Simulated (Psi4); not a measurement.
# CH2BrI (bromoiodomethane): BHLYP/def2-SVP (core potential)

What is the vertical singlet–triplet gap of CH2BrI (bromoiodomethane) at BHLYP/def2-SVP (core potential)? 

Program for the calculation: Psi4 1.11.

1 further run of the same task is left out (set aside as unsound or not needed).

## Step 1: The molecule

The species is CH2BrI (5 atoms), meant as a singlet with charge 0. As SMILES, `BrCI`. Geometry: relaxed at PBE0-D4/def2-TZVP.

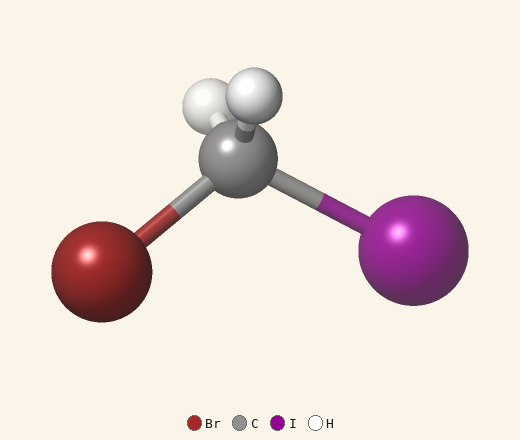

The structure, seen from a chosen angle (bromine red, carbon grey, iodine purple, hydrogen white).

## Step 2: A single-point energy at BHLYP/def2-SVP (core potential)

Contents of ch2bri.dat:

```
memory 1600 mb

molecule {
  0 1
  Br    -3.41586894    -0.17234302     0.67141969
  C      0.05215644     0.15420165    -0.34241837
  I      2.69172589    -1.47285254     2.21211340
  H      0.48736037     2.15088628    -0.47791174
  H      0.27873460    -0.79897621    -2.14105970
  units au
  symmetry c1
}

set {
  basis                def2-SVP
  puream               true
  e_convergence        1e-09
  d_convergence        1e-08
  scf_type             pk
  dft_radial_points    99
  dft_spherical_points 590
}

e = energy('bhhlyp')
```

Command:

```console
$ psi4 ch2bri.dat ch2bri.out -n 1
```

ch2bri.out:

```text
[...]
    !!!  WARNING: ECP capability is in beta. Please check occupations closely.  !!!
[...]
  Running in c1 symmetry.
[...]
  Nuclear repulsion =  262.313269371366061
[...]
  Multiplicity = 1
[...]
  Nalpha       = 34
  Nbeta        = 34
[...]
    Number of basis functions: 82
[...]
   @RKS iter   1: -2910.40706374849151   -4.40867e+00   1.53753e-02 ADIIS/DIIS
[...]
   @RKS iter  11: -2910.72373006795442   -2.72848e-11   7.46480e-09 DIIS
[...]
    Orbital Energies [Eh]
    ---------------------
    Doubly Occupied:
       1A   -485.545419     2A    -63.495647     3A    -57.152867
       4A    -57.149780     5A    -57.149697     6A    -10.696379
       7A     -9.137154     8A     -7.196037     9A     -6.889186
      10A     -6.876835    11A     -6.876496    12A     -5.159733
      13A     -5.144508    14A     -5.144194    15A     -2.863196
      16A     -2.859201    17A     -2.858895    18A     -2.848021
      19A     -2.848019    20A     -2.075044    21A     -2.069690
      22A     -2.069394    23A     -2.055620    24A     -2.055619
      25A     -0.936465    26A     -0.819583    27A     -0.721705
      28A     -0.554897    29A     -0.484803    30A     -0.447507
      31A     -0.346794    32A     -0.343948    33A     -0.315003
      34A     -0.311677
[...]
  @RKS Final Energy: -2910.72373006795442
   => Energetics <=
    Nuclear Repulsion Energy =            262.3132693713660615
    One-Electron Energy =               -4675.7582207382138222
    Two-Electron Energy =                1564.0570327431944406
    DFT Exchange-Correlation Energy =     -61.3358114443013491
    Empirical Dispersion Energy =           0.0000000000000000
    VV10 Nonlocal Energy =                  0.0000000000000000
    Total Energy =                      -2910.7237300679548753
[...]
 Multipole Moments:
 ------------------------------------------------------------------------------------
     Multipole            Electronic (a.u.)      Nuclear  (a.u.)        Total (a.u.)
 ------------------------------------------------------------------------------------
 L = 1.  Multiply by 2.5417464519 to convert [e a0] to [Debye]
 Dipole X            :         74.1178882          -73.8919149            0.2259734
 Dipole Y            :        -20.2273835           20.4521528            0.2247693
 Dipole Z            :         26.5804126          -27.0074139           -0.4270013
 Magnitude           :                                                    0.5328371
[...]
```

It took 7.5 s on 1 thread of Intel Xeon Platinum 8488C (Sapphire Rapids), shared host; peak memory 0.81 GiB.

## Step 3: The triplet: energy and gradient at UBHLYP/def2-SVP (core potential)

Contents of calc.inp:

```
memory 1.6 GB

molecule geom {
  0 3
  Br
  C 1 1.919805
  I 2 2.125967 1 114.45125
  H 2 1.083782 1 108.02137 3 -119.42951
  H 2 1.083844 4 111.84543 1 118.73829
  symmetry c1
}

set {
  reference uks
  puream true
  e_convergence 1e-09
  d_convergence 1e-08
  scf_type pk
  dft_radial_points 99
  dft_spherical_points 590
  maxiter 200
}

gradient('bhhlyp/def2-SVP')
print_variables()
```

Command:

```console
$ psi4 -i calc.inp -o calc.out -n 1
```

calc.out (excerpt; [...] marks lines left out):

```text
[...]
    !!!  WARNING: ECP capability is in beta. Please check occupations closely.  !!!
[...]
  Running in c1 symmetry.
[...]
  Nuclear repulsion =  262.313254477859687
[...]
  Multiplicity = 3
[...]
  Nalpha       = 35
  Nbeta        = 33
[...]
    Number of basis functions: 82
[...]
   @UKS iter   1: -2910.21045140228443   -4.23382e+00   1.56763e-02 DIIS/ADIIS
[...]
   @UKS iter  24: -2910.56520155942553   -8.64020e-12   3.52274e-09 DIIS
[...]
   @S^2 Observed:                2.006856881E+00
[...]
  @UKS Final Energy: -2910.56520155942553
   => Energetics <=
    Nuclear Repulsion Energy =            262.3132544778596866
    One-Electron Energy =               -4675.9094312290726521
    Two-Electron Energy =                1564.3824467397093940
    DFT Exchange-Correlation Energy =     -61.3514715479222161
    Empirical Dispersion Energy =           0.0000000000000000
    VV10 Nonlocal Energy =                  0.0000000000000000
    Total Energy =                      -2910.5652015594255317
[...]
 Multipole Moments:
 ------------------------------------------------------------------------------------
     Multipole            Electronic (a.u.)      Nuclear  (a.u.)        Total (a.u.)
 ------------------------------------------------------------------------------------
 L = 1.  Multiply by 2.5417464519 to convert [e a0] to [Debye]
 Dipole X            :         -0.0002027            0.0002077            0.0000049
 Dipole Y            :        -53.5739336           53.4460258           -0.1279078
 Dipole Z            :         62.1057650          -61.2472798            0.8584852
 Magnitude           :                                                    0.8679616
[...]
  -Total Gradient:
     Atom            X                  Y                   Z
    ------   -----------------  -----------------  -----------------
       1        0.000003478481    -0.004710762657     0.013370516564
       2       -0.000041022578    -0.078742324361     0.045330419209
       3        0.000000244599     0.093737971845    -0.048246905896
       4        0.003857872443    -0.005156105952    -0.005229637995
       5       -0.003820574339    -0.005134277660    -0.005221578255
[...]
```

Run time: 25 s. Hardware: 1 thread of Intel Xeon Platinum 8488C (Sapphire Rapids), shared host; peak memory 0.81 GiB.

## Step 4: What came out

At BHLYP/def2-SVP (core potential):

```
                                        quantity           value
                           singlet: total energy  -2910.72373 Eh
                          singlet: dipole moment          1.35 D
                            singlet: HOMO energy        -8.48 eV
                            singlet: LUMO energy        -0.35 eV
                          singlet: HOMO–LUMO gap         8.13 eV
                           triplet: total energy  -2910.56520 Eh
                          triplet: dipole moment          2.21 D
     triplet: HOMO energy (highest over α and β)        -4.52 eV
                                   triplet: ⟨S²⟩           2.007
               triplet: largest force on an atom      5.421 eV/Å
vertical energy of the triplet above the singlet        4.314 eV
```

In words: At this shape the triplet lies 4.31 eV (99 kcal/mol) above the singlet.
